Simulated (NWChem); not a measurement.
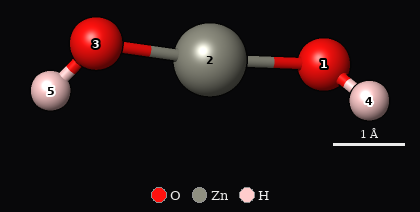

*The structure as given in the input (ball-and-stick view, seen at a tilt; atoms are numbered from 1 in the order of the input). Sticks mark near contacts.*

Bond lengths as drawn: H–O 0.96 Å and O–Zn 1.77 Å.

## Single-point calculation, with input and output: ZnH$_{2}$O$_{2}$

System: ZnH$_{2}$O$_{2}$, SMILES [OH][Zn][OH].
Method: B3LYP/pcseg-1, RKS, dispersion D3(BJ) (NWChem 7.3.0).

**What the program printed**
```
Northwest Computational Chemistry Package (NWChem) 7.3.0
             --------------------------------------------------------

           Job information
           ---------------

    nwchem branch   = 7.3.0
    use scalapack   = T
    input           = a.nw
    prefix          = a.
    data base       = ./a.db
    status          = startup
    nproc           =        1

           Memory information
           ------------------

    heap     =     72089596 doubles =      550.0 Mbytes
    stack    =     72089601 doubles =      550.0 Mbytes
    global   =    144179200 doubles =     1100.0 Mbytes (distinct from heap & stack)
    total    =    288358397 doubles =     2200.0 Mbytes
    verify   = yes
    hardfail = no

           Directory information
           ---------------------

  0 permanent = .
  0 scratch   = .

                                NWChem Input Module
                                -------------------

                                   H2O2Zn B3LYP
                                   ------------

 Scaling coordinates for geometry "geometry" by  1.889725989
 (inverse scale =  0.529177249)

                             Geometry "geometry" -> ""
                             -------------------------

 Output coordinates in angstroms (scale by  1.889725989 to convert to a.u.)

  No.       Tag          Charge          X              Y              Z
 ---- ---------------- ---------- -------------- -------------- --------------
    1 O                    8.0000    -0.72298000    -0.26076000    -1.60794000
    2 Zn                  30.0000     0.03432000    -0.16956000    -0.01574000
    3 O                    8.0000     0.82482000    -0.24206000     1.56116000
    4 H                    1.0000    -1.56438000     0.19264000    -1.68334000
    5 H                    1.0000     1.42822000     0.47974000     1.74586000

      Atomic Mass
      -----------

      O                 15.994910
      Zn                63.929100
      H                  1.007825

 Effective nuclear repulsion energy (a.u.)     178.0920223878

            Nuclear Dipole moment (a.u.)
            ----------------------------
        X                 Y               Z
 ---------------- ---------------- ----------------
     3.2279543447   -15.9435803711    -1.4813939970

            XYZ format geometry
            -------------------
     5
 geometry
 O                    -0.72298000    -0.26076000    -1.60794000
 Zn                    0.03432000    -0.16956000    -0.01574000
 O                     0.82482000    -0.24206000     1.56116000
 H                    -1.56438000     0.19264000    -1.68334000
 H                     1.42822000     0.47974000     1.74586000

 ==============================================================================
                                internuclear distances
 ------------------------------------------------------------------------------
       center one      |      center two      | atomic units |  angstroms
 ------------------------------------------------------------------------------
    2 Zn               |   1 O                |     3.33627  |     1.76548
    3 O                |   2 Zn               |     3.33619  |     1.76543
    4 H                |   1 O                |     1.81178  |     0.95875
    5 H                |   3 O                |     1.81177  |     0.95875
 ------------------------------------------------------------------------------
                         number of included internuclear distances:          4
 ==============================================================================

 ==============================================================================
                                 internuclear angles
 ------------------------------------------------------------------------------
        center 1       |       center 2       |       center 3       |  degrees
 ------------------------------------------------------------------------------
    2 Zn               |   1 O                |   4 H                |   115.02
    1 O                |   2 Zn               |   3 O                |   174.55
    2 Zn               |   3 O                |   5 H                |   115.02
 ------------------------------------------------------------------------------
                            number of included internuclear angles:          3
 ==============================================================================

 Summary of "ao basis" -> "" (spherical)
 ------------------------------------------------------------------------------
       Tag                 Description            Shells   Functions and Types
 ---------------- ------------------------------  ------  ---------------------
 *                          pcseg-1                   on all atoms

                                 NWChem DFT Module
                                 -----------------

                                   H2O2Zn B3LYP

                      Basis "ao basis" -> "ao basis" (spherical)
                      -----
  [basis functions not shown]

 Summary of "ao basis" -> "ao basis" (spherical)
 ------------------------------------------------------------------------------
       Tag                 Description            Shells   Functions and Types
 ---------------- ------------------------------  ------  ---------------------
 O                          pcseg-1                  6       14   3s2p1d
 Zn                         pcseg-1                 11       31   5s3p2d1f
 H                          pcseg-1                  3        5   2s1p

  Caching 1-el integrals
   Time after variat. SCF:      0.4

     ---------------------------------------------
      Total Density - Mulliken Population Analysis
     ---------------------------------------------

    Atom       Charge   Shell Charges
 -----------   ------   -------------------------------------------------------
    1 O    8     9.03   2.00  0.93  0.86  3.21  2.02  0.00
    2 Zn  30    28.65   2.00  2.00  2.00  0.36  0.15  6.00  5.99  0.15  8.98  1.03  0.00
    3 O    8     9.03   2.00  0.93  0.86  3.21  2.02  0.00
    4 H    1     0.64   0.55  0.04  0.05
    5 H    1     0.64   0.55  0.04  0.05
   Time prior to 1st pass:      0.4

           Memory utilization after 1st SCF pass:
           Heap Space remaining (MW):       36.79            36793332
          Stack Space remaining (MW):       72.09            72089068

   convergence    iter        energy       DeltaE   RMS-Dens  Diis-err    time
 ---------------- ----- ----------------- --------- --------- ---------  ------
 d= 0,ls=0.0,diis     1  -1930.7821199982 -2.11D+03  2.30D-02  1.06D+00     1.2
 d= 0,ls=0.0,diis     2  -1930.6020757307  1.80D-01  1.31D-02  3.01D+00     1.9
 d= 0,ls=0.0,diis     3  -1930.8959987718 -2.94D-01  2.02D-03  3.76D-02     2.5
 d= 0,ls=0.0,diis     4  -1930.8979130142 -1.91D-03  8.53D-04  1.42D-02     3.2
 d= 0,ls=0.0,diis     5  -1930.8989653967 -1.05D-03  1.40D-04  3.56D-04     4.0
  Resetting Diis
 d= 0,ls=0.0,diis     6  -1930.8989922613 -2.69D-05  1.83D-05  4.32D-06     4.7
 d= 0,ls=0.0,diis     7  -1930.8989925608 -2.99D-07  7.34D-06  2.27D-07     5.4
 d= 0,ls=0.0,diis     8  -1930.8989925505  1.02D-08  4.27D-06  3.66D-07     6.1
 d= 0,ls=0.0,diis     9  -1930.8989925771 -2.66D-08  7.56D-07  9.31D-09     6.8
 d= 0,ls=0.0,diis    10  -1930.8989925777 -5.94D-10  2.58D-07  6.28D-10     7.5

         Total DFT energy =    -1930.898992577709
      One electron energy =    -3046.866871712867
           Coulomb energy =     1027.101709983780
    Exchange-Corr. energy =      -89.222317462573
 Nuclear repulsion energy =      178.092022387801

    Dispersion correction =       -0.003535773849

 Numeric. integr. density =       48.000000262452

     Total iterative time =      7.1s

     ---------------------------------------------
      Total Density - Mulliken Population Analysis
     ---------------------------------------------

    Atom       Charge   Shell Charges
 -----------   ------   -------------------------------------------------------
    1 O    8     8.63   2.00  0.90  0.88  2.93  1.92  0.01
    2 Zn  30    29.18   2.00  2.00  2.00  0.64  0.09  6.00  6.00  0.46  8.89  1.11  0.00
    3 O    8     8.63   2.00  0.90  0.88  2.93  1.92  0.01
    4 H    1     0.78   0.69  0.03  0.05
    5 H    1     0.78   0.69  0.03  0.05

     -------------------------------------------
      Total Density - Lowdin Population Analysis
     -------------------------------------------

    Atom       Charge   Shell Charges
 -----------   ------   -------------------------------------------------------
    1 O    8     8.45   1.99  0.83  0.72  2.79  2.10  0.02
    2 Zn  30    29.35   2.00  1.99  1.92  0.55  0.21  5.99  5.87  0.72  8.70  1.40  0.00
    3 O    8     8.45   1.99  0.83  0.72  2.79  2.10  0.02
    4 H    1     0.88   0.58  0.15  0.14
    5 H    1     0.88   0.58  0.15  0.14

 Task  times  cpu:        7.5s     wall:        7.5s
 Total times  cpu:        7.5s     wall:        7.5s
```

This output came from the following input.

**Input**
```
start a
title "H2O2Zn B3LYP"
memory 2200 mb
charge 0
geometry units angstrom noautosym nocenter noautoz
  O    -0.722980   -0.260760   -1.607940
  Zn    0.034320   -0.169560   -0.015740
  O     0.824820   -0.242060    1.561160
  H    -1.564380    0.192640   -1.683340
  H     1.428220    0.479740    1.745860
end
basis "ao basis" spherical bse
  * library pcseg-1
end
dft
  xc b3lyp
  disp vdw 4
  grid fine
  convergence energy 1e-08
  iterations 100
  mulliken
  print low
end
task dft energy
```

Command:
```bash
nwchem a.nw > a.out
```

**Key numbers**

| quantity | value |
| --- | --- |
| outcome | converged |
| total energy | −1930.898993 hartree |
| dispersion energy | −0.003536 hartree |
| hardware | 1 thread of AMD EPYC (Zen 5), 16 GiB of memory available, shared host |
| wall time | 8.1 s |
| peak memory | 0.12 GiB |
